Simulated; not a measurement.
## Random zinc-blende (Ga, In, Al)As solid solution (64 atoms): a reference run and its variants

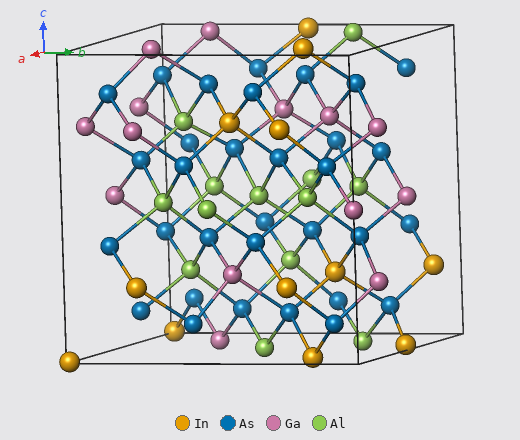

The cell (indium orange, arsenic blue, gallium pink, aluminium green). Bonds to atoms that aren't drawn are left out. Some periodic images of atoms are drawn too.

The cell holds 64 atoms: 10 In, 32 As, 11 Ga and 11 Al. Cell: a = 11.554 Å, b = 11.554 Å, c = 11.554 Å, α = 90.0°, β = 90.0°, γ = 90.0°. It derives from GaAs and InAs and AlAs. Zinc-blende lattice (a = 5.777 Å, the mean of the end members), 2 x 2 x 2 cells, metal sites filled at random with 11 Ga, 10 In, 11 Al; every coordinate displaced by a Gaussian of 0.07 Å.

Geometry: as built.

Reference run: Kohn-Sham DFT, PBE, PAW (set soft_2), plane waves, cutoff 420 eV, Γ point, gaussian smearing of 0.025 eV.

| Item | Value |
| --- | --- |
| r.m.s. force component | 1.095 eV/Å |
| pressure | 5.298 GPa |
| gap (highest filled to lowest empty level) | 0.3472 eV |
| SCF cycles | 8 |
| time | 7.2 s on 8 threads of AMD EPYC 9R45, shared host |

Variants, in no order:
A. cutoff 600 eV
B. k-mesh 2×2×2
C. norm-conserving potentials (1143 eV)
D. functional BLYP
E. cutoff 200 eV

**Question.** Rank the variants by how far their forces lie from the reference's, least first.

A, C, B, D, E.

```tsv
variant	Δ force, r.m.s. (meV/Å)	share of r.m.s. force (%)
A. cutoff 600 eV	0.235	0.0215
C. norm-conserving potentials (1143 eV)	5.31	0.485
B. k-mesh 2×2×2	28.2	2.57
D. functional BLYP	52.8	4.82
E. cutoff 200 eV	117	10.6
```

[Logs are printed without paths, hosts, clocks, repeated set-up lines and the standing remarks that a program may print on its own settings, such as how far it seeks lower states.]

[Hosts, paths, dates, database ids (printed as entryN), source tags and the programs' standing remarks are cut or masked in the printed files.]
